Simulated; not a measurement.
# ZnCd3O: from a guess to a relaxed structure, part 3 of 3

The task: take a trial cell of ZnCd3O to zero force and stress.

DFT PBE, scalar-relativistic, plane waves, PAW.

### 5 Spin check on a coarse mesh

File input.yaml:

```yaml
crystal:
  lattice:
    - [5.0843229477, 0.0, 0.0]
    - [0.0, 5.1642770843, 0.0]
    - [0.0, 0.0, 5.2277740649]
  atoms:
    - { symbol: Zn, position: [0.0, 0.0, 0.0] }
    - { symbol: Cd, position: [0.7457029081, 0.5, 0.5] }
    - { symbol: Cd, position: [0.2542970919, 0.5, 0.5] }
    - { symbol: Cd, position: [0.0, 0.5, 0.0] }
    - { symbol: O, position: [0.5, 0.0, 0.0], spin: 1.0 }
basis:
  ecutwfc: 420
kpoints:
  mp_grid: { grid: [4, 4, 4] }
hamiltonian:
  xc: pbe
scf:
  occupations: { method: gaussian, width: 0.1 }
  lower_state_search: "off"
output:
  forces: true
  stress: true
  eigenvalues: true
  populations: true
magnetization:
  spin_polarized: true
```

Run with:

```sh
$ dft run input.yaml --threads 1 --pin off --max-ram 2560MiB --backend cpu --events-out ev --progress --plain --runs-dir out
```

The program printed, shortened:

```text
[...]
SCF converged after 21 iterations
Magnetization: 0.2528 μB (39.1264 up, 38.8736 down)
Absolute magnetization: 0.3227 μB (∫|ρ↑−ρ↓|, with the PAW one-centre terms)
Spin contamination: 0.0122 ħ² per cell (⟨S²⟩ above its minimum at these occupations)
[...]
        0.000000      -0.102610       0.000000
        0.000000       0.000000       0.157442
  P = ⅓ Tr σ = 0.1498 GPa (1.498 kbar)
--- Band table (eV; the first three rows and the last of 54) ---
[...]
--- Löwdin populations: 5 sites ---
  site symbol       q [e]    m [muB]
     0     Zn     11.4038     0.0220
     1     Cd     19.5131     0.0021
     2     Cd     19.5131     0.0021
     3     Cd     19.5107     0.0148
     4      O      6.9692     0.2622
  spilling = 0.013976 (of n_electrons = 78.000000)
```

It took 47 s on 1 thread of Intel Xeon at 2.70GHz, shared host; peak memory 0.58 GiB.

Per atom:

```
atom  moment in the atom's sphere (μB)  Löwdin electrons
 Zn1                              0.01             11.40
 Cd2                              0.00             19.51
 Cd3                              0.00             19.51
 Cd4                              0.00             19.51
  O5                              0.26              6.97
```

The Löwdin counts miss 1.09 of the 78 electrons, which the atomic orbitals do not span, so they are no charges.

The same cell is solved with trial moments on O. The largest site moment that stays is 0.26 μB and the cell's total 0.25 μB. The workflow keeps spin only above 0.25 μB on a site, so spin is kept from here on.

### 6 Relaxation on the finer mesh

The end of the coarse run is made exact in the group found at a tolerance of 0.06 Å and reduced to its primitive cell.

input.yaml, as its differences from that of step 5:

```diff
@@ -10,3 +10,3 @@
     - { symbol: Cd, position: [0.0, 0.5, 0.0] }
-    - { symbol: O, position: [0.5, 0.0, 0.0], spin: 1.0 }
+    - { symbol: O, position: [0.5, 0.0, 0.0], spin: 0.28 }
 basis:
@@ -14,3 +14,3 @@
 kpoints:
-  mp_grid: { grid: [4, 4, 4] }
+  mp_grid: { grid: [8, 8, 8] }
 hamiltonian:
@@ -19,3 +19,2 @@
   occupations: { method: gaussian, width: 0.1 }
-  lower_state_search: "off"
 output:
@@ -27 +26,6 @@
   spin_polarized: true
+relax:
+  adjacent_minimum: "off"
+  f_tol: 0.01
+  max_steps: 80
+  cell: { stress_tol: 0.05 }
```

Run with:

```sh
$ dft run input.yaml --threads 1 --pin off --max-ram 2560MiB --backend cpu --events-out ev --progress --plain --runs-dir out
```

The program printed:

```text
Warning: RAYON_NUM_THREADS=1 ignored (pool sized by the plan → 1); use --threads N
Engine: dft, x86_64-unknown-linux-gnu
Pseudopotentials: kind: paw
Pseudopotential: Zn, paw, valence charge 12, recommended cutoff 420 eV (normal), Zn.paw
Pseudopotential: Cd, paw, valence charge 20, recommended cutoff 420 eV (normal), Cd.paw
Pseudopotential: O, paw, valence charge 6, recommended cutoff 420 eV (normal), O.paw
Functional definition: PBE
  parameter kappa = 0.804
  parameter beta = 0.06672455060314922
  exchange = pbe_x(kappa = kappa, mu = beta*pi^2/3)
  correlation = pbe_c(beta = beta)
Crystal: 5 atoms, lattice volume = 137.265 Å³
Basis set: ecut = 420 eV, 2685 PW (Γ), exchange–correlation on 72×72×72 points (8 copies of the dense FFT grid, shifted against one another)
Bands: 47, of which v1, the nominal top of the filled ones, is band 39 counted from 1 (38 counted from 0)
Symmetry: 8 space group operations
Space group: Pmmm (ITA 47), of the structure as read, at distance tolerance 5.2e-5 Å
Magnetic group: BNS 47.249 (UNI 347), of the structure as read, at distance tolerance 5.2e-5 Å
k-points: 125 of 512
Non-local potential: Zn, projectors of the file, l = 0: 2, l = 1: 2, l = 2: 3, l = 3: 1
Non-local potential: Cd, projectors of the file, l = 0: 3, l = 1: 2, l = 2: 2, l = 3: 1
Non-local potential: O, projectors of the file, l = 0: 2, l = 1: 2, l = 2: 1
PAW form: soft (Blöchl's): semilocal exchange-correlation on the pseudo side does not see the compensation charge
PAW one-centre angular grid: Zn, 590 points (default); XC on 64 Gauss nodes
PAW one-centre angular grid: Cd, 590 points (default); XC on 64 Gauss nodes
PAW one-centre angular grid: O, 110 points (default); XC on 64 Gauss nodes
Initial density: superposition of atomic densities (chi_scale 0.1, normalization cell, long waves kept (reshape's long-wave potential 0.31 eV rms))
Starting moments: Σ|m| = 0.28 μB on 1 of 5 sites
Initial wavefunctions: pseudopotential atomic-orbital guess
Functional: x = pbe(κ = 0.804, μ = 0.2195149727645171), c = pbe(β = 0.06672455060314922)
SCF iter   1: F=—  HF=-28647.999480 eV  |F-HF|=—  |Δ(HF+E_count)|=         —  Δρ=7.46e-2 (↑6.65e-2 ↓7.46e-2)  dr2=4.04e1  dr2_m=3.56e-2  M=0.462 μB ∫|m|=0.552 μB  β_m=1.00  ethr=3.10e-3  ⟨swp⟩=7.0  Hψ=43946  notcnv=0
preconditioner: auto → none  [metal: Δε(μ)=0.004 eV  Ē_g=11.612 eV  σ=0.100 eV  W_gap=0.02  n_scr=32 (ndim 8)  ℏωp=23.3 eV  f_vac=0.197  D(μ)=4.05/eV (n_scr^D=26)  sad-step TF]
SCF iter   2: F=—  HF=-28645.739781 eV  |F-HF|=—  |Δ(HF+E_count)|=    2.26e0  Δρ=4.01e-2 (↑2.58e-2 ↓4.01e-2)  dr2=7.09e0  dr2_m=8.73e-2  M=0.095 μB ∫|m|=0.177 μB  β_m=0.30  ethr=3.10e-3  ⟨swp⟩=3.2  Hψ=23415  notcnv=0  defer=512
SCF iter   3: F=—  HF=-28644.999393 eV  |F-HF|=—  |Δ(HF+E_count)|=   7.40e-1  Δρ=1.25e-2 (↑7.04e-3 ↓1.25e-2)  dr2=3.74e-1  dr2_m=2.09e-2  M=0.133 μB ∫|m|=0.240 μB  β_m=0.30  ethr=3.10e-3  ⟨swp⟩=2.0  Hψ=21884  notcnv=0  defer=559
SCF iter   4: F=—  HF=-28644.973394 eV  |F-HF|=—  |Δ(HF+E_count)|=   2.60e-2  Δρ=6.52e-3 (↑6.52e-3 ↓5.53e-3)  dr2=1.20e-1  dr2_m=6.67e-3  M=0.155 μB ∫|m|=0.275 μB  β_m=0.30  ethr=4.79e-4  ⟨swp⟩=2.0  Hψ=18823  notcnv=0  defer=553
SCF iter   5: F=—  HF=-28644.975459 eV  |F-HF|=—  |Δ(HF+E_count)|=   2.07e-3  Δρ=2.70e-3 (↑2.70e-3 ↓1.44e-3)  dr2=9.44e-3  dr2_m=4.21e-3  M=0.152 μB ∫|m|=0.262 μB  β_m=0.30  ethr=1.54e-4  ⟨swp⟩=2.0  Hψ=18904  notcnv=0  defer=549
SCF iter   6: F=—  HF=-28644.976630 eV  |F-HF|=—  |Δ(HF+E_count)|=   1.17e-3  Δρ=1.85e-3 (↑1.65e-3 ↓1.85e-3)  dr2=7.36e-4  dr2_m=3.52e-3  M=0.140 μB ∫|m|=0.242 μB  β_m=0.30  ethr=1.21e-5  ⟨swp⟩=1.2  Hψ=13437  notcnv=0  defer=554
Mixer restart at iter 6: flushing history
spin-set hold released at iteration 6 (site moments contracting): the magnetisation degrees of freedom join the quasi-Newton model from the next iteration; the mixer history was flushed
SCF iter   7: F=—  HF=-28644.978432 eV  |F-HF|=—  |Δ(HF+E_count)|=   1.80e-3  Δρ=1.58e-3 (↑1.58e-3 ↓1.36e-3)  dr2=6.36e-4  dr2_m=2.53e-3  M=0.134 μB ∫|m|=0.231 μB  β_m=0.65  ethr=9.43e-7  ⟨swp⟩=2.0  Hψ=17914  notcnv=0  defer=554
SCF iter   8: F=—  HF=-28644.985409 eV  |F-HF|=—  |Δ(HF+E_count)|=   6.98e-3  Δρ=3.77e-3 (↑1.45e-3 ↓3.77e-3)  dr2=5.61e-2  dr2_m=2.00e-3  M=0.106 μB ∫|m|=0.187 μB  β_m=0.12  ethr=8.15e-7  ⟨swp⟩=2.6  Hψ=18225  notcnv=0  defer=554  recentre
SCF iter   9: F=—  HF=-28644.979919 eV  |F-HF|=—  |Δ(HF+E_count)|=   5.49e-3  Δρ=1.22e-3 (↑1.22e-3 ↓1.18e-3)  dr2=1.75e-4  dr2_m=1.74e-3  M=0.123 μB ∫|m|=0.212 μB  β_m=0.18  ethr=8.15e-7  ⟨swp⟩=2.4  Hψ=18521  notcnv=0  defer=554
SCF iter  10: F=—  HF=-28644.981480 eV  |F-HF|=—  |Δ(HF+E_count)|=   1.56e-3  Δρ=8.36e-4 (↑8.13e-4 ↓8.36e-4)  dr2=4.98e-5  dr2_m=8.36e-4  M=0.099 μB ∫|m|=0.171 μB  β_m=0.28  ethr=2.24e-7  ⟨swp⟩=2.0  Hψ=19811  notcnv=0  defer=554
SCF iter  11: F=—  HF=-28644.982801 eV  |F-HF|=—  |Δ(HF+E_count)|=   1.32e-3  Δρ=4.68e-4 (↑4.12e-4 ↓4.68e-4)  dr2=5.55e-5  dr2_m=2.21e-4  M=0.057 μB ∫|m|=0.095 μB  β_m=0.51  ethr=6.38e-8  ⟨swp⟩=3.0  Hψ=23746  notcnv=0  defer=554
SCF iter  12: F=—  HF=-28644.983115 eV  |F-HF|=—  |Δ(HF+E_count)|=   3.13e-4  Δρ=3.93e-4 (↑2.68e-4 ↓3.93e-4)  dr2=6.75e-5  dr2_m=1.25e-4  M=0.037 μB ∫|m|=0.061 μB  β_m=0.76  ethr=6.38e-8  ⟨swp⟩=2.9  Hψ=18425  notcnv=0  defer=554
SCF iter  13: F=—  HF=-28644.983421 eV  |F-HF|=—  |Δ(HF+E_count)|=   3.06e-4  Δρ=1.93e-4 (↑1.93e-4 ↓1.71e-4)  dr2=1.37e-4  dr2_m=2.11e-5  M=0.012 μB ∫|m|=0.019 μB  β_m=0.65  ethr=6.38e-8  ⟨swp⟩=3.0  Hψ=18838  notcnv=0  defer=554
SCF iter  14: F=—  HF=-28644.983414 eV  |F-HF|=—  |Δ(HF+E_count)|=   6.25e-6  Δρ=1.02e-4 (↑1.02e-4 ↓6.44e-5)  dr2=8.71e-6  dr2_m=7.74e-6  M=0.006 μB ∫|m|=0.009 μB  β_m=0.74  ethr=6.38e-8  ⟨swp⟩=2.0  Hψ=17993  notcnv=0  defer=554
SCF iter  15: F=—  HF=-28644.983404 eV  |F-HF|=—  |Δ(HF+E_count)|=   1.04e-5  Δρ=3.62e-5 (↑2.54e-5 ↓3.62e-5)  dr2=2.47e-6  dr2_m=6.31e-7  M=0.002 μB ∫|m|=0.003 μB  β_m=0.66  ethr=1.12e-8  ⟨swp⟩=2.1  Hψ=18007  notcnv=0  defer=554
SCF iter  16: F=—  HF=-28644.983405 eV  |F-HF|=—  |Δ(HF+E_count)|=   1.58e-6  Δρ=4.88e-5 (↑4.41e-5 ↓4.88e-5)  dr2=1.69e-5  dr2_m=2.34e-7  M=0.001 μB ∫|m|=0.002 μB  β_m=0.48  ethr=3.17e-9  ⟨swp⟩=2.0  Hψ=20117  notcnv=0  defer=554  recentre
SCF iter  17: F=—  HF=-28644.983404 eV  |F-HF|=—  |Δ(HF+E_count)|=   1.50e-6  Δρ=1.34e-5 (↑1.09e-5 ↓1.34e-5)  dr2=1.73e-7  dr2_m=1.56e-7  M=0.001 μB ∫|m|=0.001 μB  β_m=0.71  ethr=3.17e-9  ⟨swp⟩=2.0  Hψ=17966  notcnv=0  defer=554
SCF iter  18: F=—  HF=-28644.983404 eV  |F-HF|=—  |Δ(HF+E_count)|=   2.44e-7  Δρ=9.17e-6 (↑9.17e-6 ↓5.31e-6)  dr2=8.11e-8  dr2_m=5.15e-8  M=0.000 μB ∫|m|=0.000 μB  β_m=0.79  ethr=1.28e-10  ⟨swp⟩=10.0  Hψ=42513  notcnv=0
SCF iter  19: F=—  HF=-28644.983404 eV  |F-HF|=—  |Δ(HF+E_count)|=   5.58e-8  Δρ=3.13e-6 (↑3.13e-6 ↓2.75e-6)  dr2=1.72e-8  dr2_m=7.57e-9  M=-0.000 μB ∫|m|=0.000 μB  β_m=0.89  ethr=1.04e-10  ⟨swp⟩=4.5  Hψ=35522  notcnv=0
SCF iter  20: F=—  HF=-28644.983404 eV  |F-HF|=—  |Δ(HF+E_count)|=   1.16e-8  Δρ=1.94e-6 (↑1.55e-6 ↓1.94e-6)  dr2=1.03e-8  dr2_m=1.00e-9  M=-0.000 μB ∫|m|=0.000 μB  β_m=0.72  ethr=2.21e-11  ⟨swp⟩=3.2  Hψ=29511  notcnv=0
SCF iter  21: F=—  HF=-28644.983404 eV  |F-HF|=—  |Δ(HF+E_count)|=   2.74e-9  Δρ=1.03e-6 (↑1.03e-6 ↓5.10e-7)  dr2=1.42e-9  dr2_m=6.10e-10  M=-0.000 μB ∫|m|=0.000 μB  β_m=0.79  ethr=1.32e-11  ⟨swp⟩=3.0  Hψ=28933  notcnv=0
SCF iter  22: F=-28644.983404 eV  HF=-28644.983404 eV  |F-HF|=1.89e-10  |Δ(HF+E_count)|=  7.35e-10  Δρ=2.70e-7 (↑2.70e-7 ↓2.12e-7)  dr2=1.83e-10  dr2_m=2.99e-11  M=-0.000 μB ∫|m|=0.000 μB  ethr=1.82e-12  ⟨swp⟩=2.9  Hψ=23964  notcnv=0
WARN: the starting moments were not kept: the SCF closed with an absolute magnetisation of 1.5e-5 μB, where they sum to 0.28 μB in size (1 site). That is at most 0.1 of that sum. Measured as dr2_m measures the in/out step, that magnetisation stands 1.7e-10 eV from none, at or under the dr2_threshold of 1.0e-7 eV: it is no larger than a step whose dr2_m would equal this threshold. The system may hold no moment; this SCF shows only that its start led to no more than that. To try another start: raise the starting moments (crystal.atoms[].spin, magnetization.per_species, magnetization.initial_magnetization, or on a non-collinear deck that types none of these the spinor_matrix: blocks that start its atoms; where the total moment is fixed, keep their sum and leave initial_magnetization as it is; typed ones take the place of any that the run laid by itself, positive ones on a crystal's lanthanoids without a Hubbard term where scf.initial_density.shell_occupations: [] is typed) or, if the notice of its spin-set hold's release reads "site moments contracting" or "site moments show no strong build", lengthen the hold (scf.mixing.spin_hold: { on: { confirm: 4 } }). Each may lead to a state that holds a moment. A second SCF, from the converged charge density, with the starting moments and any scf.initial_density.shell_occupations laid on it anew, would have followed, and was not run: the deck does not ask for one (magnetization.retry_lost_moments is false, the default). To let it run, set magnetization.retry_lost_moments: true and run the deck again, where that key's refused combinations let it; where memory then withholds it, that run's warning says so.
SCF 1 converged in 22 iterations: F = -28644.983404 eV  dr2 = 1.83e-10
relax step   1: F+E_penalty+E_count = -28644.98340423 eV  Δ(F+E_penalty+E_count) = +0.000e0 eV  max|allowed force component| = 5.243e-2 eV/Å  Δτ_max = 0.0000 Å  P = +0.228 GPa  Ω = 137.265 Å³  (22 SCF iters, dr2 threshold 1.00e-7 eV, accepted)
[... 29 lines left out ...]
relax step   2: F+E_penalty+E_count = -28644.98745235 eV  Δ(F+E_penalty+E_count) = -4.048e-3 eV  max|allowed force component| = 4.764e-3 eV/Å  Δτ_max = 0.0034 Å  P = -0.073 GPa  Ω = 139.144 Å³  energy of the carried Pulay correction = -1.550e-3 eV  (13 SCF iters, dr2 threshold 5.00e-7 eV, accepted)
[... 19 lines left out ...]
relax step   3: F+E_penalty+E_count = -28644.98773321 eV  Δ(F+E_penalty+E_count) = -2.809e-4 eV  max|allowed force component| = 1.786e-3 eV/Å  Δτ_max = 0.0001 Å  P = -0.008 GPa  Ω = 138.951 Å³  energy of the carried Pulay correction = -1.392e-3 eV  (9 SCF iters, dr2 threshold 6.74e-8 eV, accepted)
[... 17 lines left out ...]
relax step   4: F+E_penalty+E_count = -28644.98939411 eV  Δ(F+E_penalty+E_count) = -1.661e-3 eV  max|allowed force component| = 1.798e-3 eV/Å  Δτ_max = 0.0000 Å  P = +0.006 GPa  Ω = 138.951 Å³  stress off target by 3.76e-2 GPa  SCF on the basis re-selected at this cell (its energy is not comparable with the rows above)  (11 SCF iters)
basis re-selected at this cell: Δ(F+E_penalty+E_count) = -1.661e-3 eV, ΔP = +0.014 GPa vs the last step (what re-selecting the basis moved, of the pressure what is left beyond the Pulay correction that the steps carried, after the strain that the cell walked since its last selection, with what the two solves' SCF thresholds leave and, on support functions, any second-order correction that the steps lacked; it is no measure of the basis error at this ecutwfc). This SCF's stress stands 3.76e-2 GPa from its target on what of the cell is left free (relax.cell.stress_tol is 5.00e-2 GPa) and its largest allowed force component is 1.80e-3 eV/Å (relax.f_tol is 1.00e-2 eV/Å): within both
SCF converged after 11 iterations
Magnetization: 0.0000 μB (39.0000 up, 39.0000 down)
Absolute magnetization: 0.0000 μB (∫|ρ↑−ρ↓|, with the PAW one-centre terms)
Spin contamination: 0.0000 ħ² per cell (⟨S²⟩ above its minimum at these occupations)
Per-site moments (μB) at R_I (Å): [(-2.4279935383297994e-7, 1.0483060427276358), (-1.4636251464087464e-7, 1.0331330727375654), (-1.4636251452689053e-7, 1.0331330727375654), (-7.549674497068458e-8, 1.0611865436135979), (1.6094334617743452e-5, 1.0483060427276358)]
Free energy (F): -28644.989394 eV
Harris-Foulkes:  -28644.989394 eV  (|F-HF|=8.00e-11)
Internal energy: -28644.979950 eV  (E = F + TS)
E sigma→0 (E₀):  -28644.984672 eV
Entropy (-TS):   -0.009444 eV (-1.889 meV/atom)
Fermi energy:    6.276665 eV
--- Per-component energies (eV) ---
  E_band       = -1663.345895
  E_kinetic    = 1812.488849
  E_local      = -15063.929190  (includes V_loc(G=0)·N_el)
  E_nonlocal   = 757.212169
  E_hartree    = 6841.447843
  E_xc         = -737.650693
  E_vxc        = -805.827311  (∫ρ·V_xc dr)
  E_paw        = -14230.410997  (= ΣΔE_a)
  E_vpaw       = -2046.187869  (= ΣTr[D̂ρ^β])
  E_aug_tail   = 0.001950  (compensation charges beyond the density's cutoff)
  E_ewald      = -8024.139881
  E_smearing   = -0.009444  (= −TS)
  E_closure    = -0.000000  (closes the sum)
  Σ components = -28644.989394   (vs F -28644.989394, Δ=0.00e0)
--- Forces (eV/Å), atoms counted from 1 ---
  atom   1  Zn    -0.00000000     0.00000000     0.00000000
  atom   2  Cd     0.00179756    -0.00000000    -0.00000000
  atom   3  Cd    -0.00179756     0.00000000     0.00000000
  atom   4  Cd     0.00000000     0.00000000     0.00000000
  atom   5  O     -0.00000000    -0.00000000     0.00000000
  max |Σ_I F_I| component: 6.94e-18 eV/Å
--- Stress (GPa, compression-positive) ---
       -0.023377      -0.000000       0.000000
       -0.000000       0.003916      -0.000000
        0.000000      -0.000000       0.037634
  P = ⅓ Tr σ = 0.0061 GPa (0.061 kbar)
--- Band table (eV; the first three rows and the last of 250) ---
  k-point 0 ↑: bands = ["-96.5901", "-96.5293", "-96.5070", "-57.7429", "-57.6644", "-57.6462", "-57.6107", "-57.5606", "-57.5550", "-57.5390", "-57.5389", "-57.5008", "-9.1088", "-4.1521", "-3.2195", "-3.1396", "-3.1291", "-2.8114", "-2.6386", "-2.5487", "-2.4662", "-2.2635", "-2.2152", "-2.1568", "-2.1431", "-1.6531", "-1.5911", "-1.3231", "-0.4480", "-0.3512", "-0.2835", "-0.2537", "-0.2119", "0.5062", "4.3520", "4.8484", "4.9929", "5.0787", "6.6748", "7.1830", "7.5918", "8.0605", "8.8507", "10.3942", "11.7737", "13.0608", "13.3808"]
[... 3 lines left out ...]
--- Relaxed structure (3 steps of the walk, 3 accepted, 1 SCFs on fresh bases) ---
  F+E_penalty+E_count = -28644.98939411 eV   max|allowed force component| = 1.798e-3 eV/Å   (the final SCF, on the basis selected at the relaxed cell)
  cell:  # Å, volume = 138.9507 Å³
    - [5.082695964740053, 0.0, 0.0]
    - [0.0, 5.1451468781265355, 0.0]
    - [0.0, 0.0, 5.313353341239165]
  atoms:
    - { symbol: Zn, position: [1.812575353871978e-20, 0.0, 0.0] }
    - { symbol: Cd, position: [0.7463815504796215, 0.5, 0.5] }
    - { symbol: Cd, position: [0.25361844952037843, 0.5, 0.5] }
    - { symbol: Cd, position: [1.8125753538719934e-20, 0.5, 0.0] }
    - { symbol: O, position: [0.49999999999999994, 0.0, 0.0] }
--- Löwdin populations: 5 sites ---
  site symbol       q [e]    m [muB]
     0     Zn     11.3616     0.0000
     1     Cd     19.5229    -0.0000
     2     Cd     19.5229    -0.0000
     3     Cd     19.5225     0.0000
     4      O      6.9601     0.0000
  spilling = 0.014228 (of n_electrons = 78.000000)
```

It took 11 min on 1 thread of Intel Xeon at 2.70GHz, shared host; peak memory 1.2 GiB.

Step by step:

| step | E - E(step 1) (eV/cell) | largest force component (eV/Å) | pressure (GPa) | volume (Å³) |
| --- | --- | --- | --- | --- |
| 1 | 0.0000 | 0.0524 | 0.23 | 137.26 |
| 2 | -0.0040 | 0.0048 | -0.07 | 139.14 |
| 3 | -0.0043 | 0.0018 | -0.01 | 138.95 |
| 4 | -0.0060 | 0.0018 | 0.01 | 138.95 |

Step 1 is the start. Step 4 repeats the geometry before it on a plane-wave basis chosen anew for that cell, so its energy need not be comparable with the rows above.

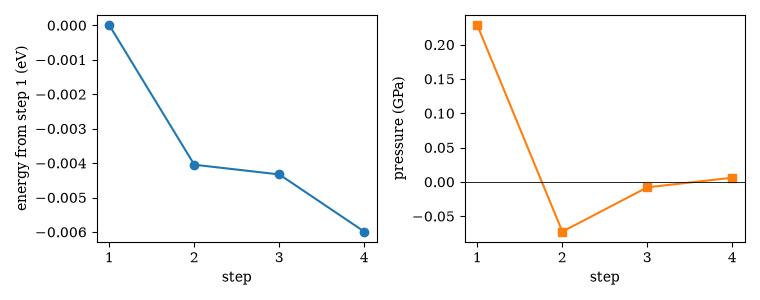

Energy and pressure along the relaxation.

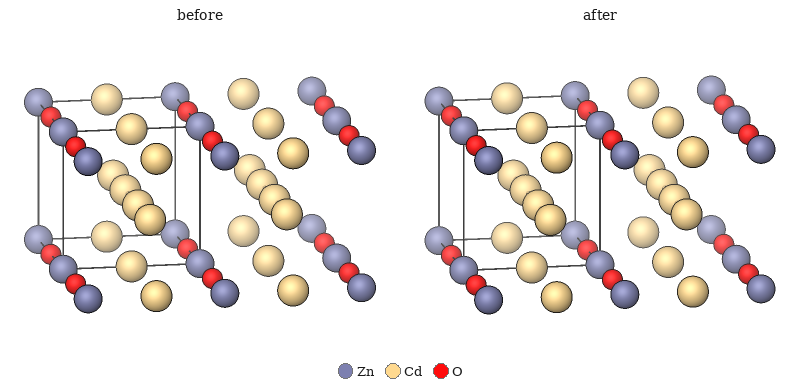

The structure before (left) and after (right) the relaxation, drawn at the same scale.

|  | before | after | change |
| --- | --- | --- | --- |
| a (Å) | 5.084 | 5.083 | 0.0 % |
| b (Å) | 5.164 | 5.145 | -0.4 % |
| c (Å) | 5.228 | 5.313 | +1.6 % |
| volume (Å³/atom) | 27.45 | 27.79 | +1.2 % |
| shortest distance (Å) | 2.498 | 2.505 | +0.2 % |
| space group (0.01 Å) | Pmmm | Pmmm | same |

The run keeps the 8 symmetry operations of the start, so it could not have lowered the symmetry.

By site:

```
atom  Löwdin electrons
 Zn1             11.36
 Cd2             19.52
 Cd3             19.52
 Cd4             19.52
  O5              6.96
```

The Löwdin counts miss 1.11 of the 78 electrons, which the atomic orbitals do not span, so they are no charges.

### 7 Variant: mp_grid.grid [6, 6, 6]

File input.yaml:

```yaml
crystal:
  lattice:
    - [5.0826959647, 0.0, 0.0]
    - [0.0, 5.1451468781, 0.0]
    - [0.0, 0.0, 5.3133533412]
  atoms:
    - { symbol: Zn, position: [0.0, 0.0, 0.0] }
    - { symbol: Cd, position: [0.7463815505, 0.5, 0.5] }
    - { symbol: Cd, position: [0.2536184495, 0.5, 0.5] }
    - { symbol: Cd, position: [0.0, 0.5, 0.0] }
    - { symbol: O, position: [0.5, 0.0, 0.0], spin: 0.28 }
basis:
  ecutwfc: 420
kpoints:
  mp_grid: { grid: [6, 6, 6] }
hamiltonian:
  xc: pbe
scf:
  occupations: { method: gaussian, width: 0.1 }
output:
  forces: true
  eigenvalues: true
  stress: true
magnetization:
  spin_polarized: true
```

Run with:

```sh
$ dft run input.yaml --threads 1 --pin off --max-ram 2560MiB --backend cpu --events-out ev --progress --plain --runs-dir out
```

The program printed, shortened:

```text
Warning: RAYON_NUM_THREADS=1 ignored (pool sized by the plan → 1); use --threads N
[...]
Pseudopotentials: kind: paw
Pseudopotential: Zn, paw, valence charge 12, recommended cutoff 420 eV (normal), Zn.paw
Pseudopotential: Cd, paw, valence charge 20, recommended cutoff 420 eV (normal), Cd.paw
Pseudopotential: O, paw, valence charge 6, recommended cutoff 420 eV (normal), O.paw
Functional definition: PBE
[...]
Crystal: 5 atoms, lattice volume = 138.951 Å³
[...]
  atom   2  Cd    -0.06279422     0.00000000     0.00000000
  atom   3  Cd     0.06279422     0.00000000     0.00000000
  atom   4  Cd    -0.00000000     0.00000000     0.00000000
  atom   5  O      0.00000000     0.00000000     0.00000000
[...]
--- Stress (GPa, compression-positive) ---
       -0.001535       0.000000       0.000000
        0.000000       0.120139       0.000000
        0.000000       0.000000      -0.072124
  P = ⅓ Tr σ = 0.0155 GPa (0.155 kbar)
--- Band table (eV; the first three rows and the last of 128) ---
[...]
```

Wall time 2.7 min (1 thread of Intel Xeon at 2.70GHz, shared host); peak memory 0.8 GiB.

```
    run     ending  energy change  pressure (GPa)  gap (eV)  force (eV/Å)  cycles     time
 step 6  converged              0             0.0      0.00          0.00       -   11 min
variant  converged  -2.7 meV/atom             0.0      0.00          0.06      30  2.7 min
```

Changing the k-point mesh moves the energy by -2.7 meV/atom, and the largest force goes from 0.00 to 0.06 eV/Å. Sampling errors of the energy have no fixed sign.

### 8 Outcome

This closing draws on all 3 parts. Changes of volume or cell count from the first structure of part 1.

| quantity | value |
| --- | --- |
| symmetry at the end (tolerance 0.05 Å) | space group Pmmm (No. 47) |
| conventional cell | a = 5.083 Å, b = 5.145 Å, c = 5.313 Å, α = 90.00°, β = 90.00°, γ = 90.00° |
| volume | 27.79 Å³/atom |
| energy over the elements (uncorrected; H, N, O, F and Cl as molecules) | +0.47 eV/atom |
| gap on the mesh | none (metal) |

In words: The space group Pmmm (No. 47) is kept, and the volume per atom grows by 50.1 % from the first guess. The formation energy is positive, so the separate elements lie lower. No finished test with a distortion of lower symmetry is shown, so the end may be a saddle point. Other magnetic orders were not searched.
